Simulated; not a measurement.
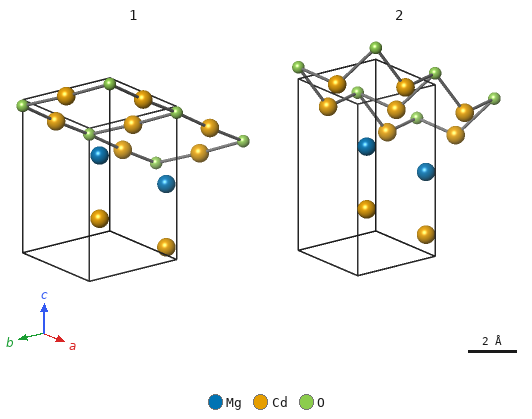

Two geometries of solid MgCd$_{3}$O (a generated structure, set up in P4mm), drawn at one scale. One is the start of a relaxation, the other its converged end. The picture is a ball-and-stick view of the cell of the calculation, repeated 2 × 1 × 1 with one cell outlined, seen from a free direction.

Theory: DFT PBE, scalar-relativistic, plane waves, PAW. Set-up: plane-wave cutoff 420 eV; k-point mesh 8 × 8 × 6; occupations gaussian; smearing width 0.1 eV; no spin polarisation; cell and atoms relaxed; force threshold 0.01 eV/Å; at most 80 steps.

> Which one is relaxed?

Structure 2 is the relaxed one. After 10 accepted moves (13 points after the start) the energy has fallen by 94.9 meV per atom. The largest force component goes from 0.055 to 0.0022 eV/Å. The pressure goes from 0.19 to 0.00 GPa. The line search rejected the trial step at point 8 of the run, counted from 0. The SCF was repeated twice at an unchanged geometry on a basis and grid sized afresh for the cell, which shifted the energy by 1.5 meV per atom at most. The O atom moves most relative to the cell: 0.82 Å along +c. Largest moves by element: O 0.82 Å, Cd 0.32 Å, Mg 0.27 Å. Cell: a = b 4.616 → 4.101 Å (−11.2 %), c 6.808 → 7.634 Å (+12.1 %). Volume −11.5 %. Near-neighbour distances that change, for instance: Cd–O 2.308 → 2.374 Å, Cd–Mg 2.814 → 2.791 Å. Among the angles between lasting bonds that change: Cd–O–Cd 177.5° → 119.5°, O–Cd–O 177.5° → 119.5°, Cd–O–Cd 90.0° → 75.3°. The space group stays P4mm (No. 99).

Limits of the set-up: without a dispersion correction the spacing of layers or molecules that only dispersion holds together is unreliable.

Run time: the PBE cell relaxation behind this (5 atoms in its input) took 14 min on one thread of Intel Xeon at 2.5 GHz (Skylake/Cascade Lake), with a peak memory of 0.58 GiB. Command: `dft run input.yaml --threads 1 --pin off --max-ram 2560MiB --backend cpu --events-out ev --progress --plain --runs-dir out`. The host was shared, and the program was a development build.
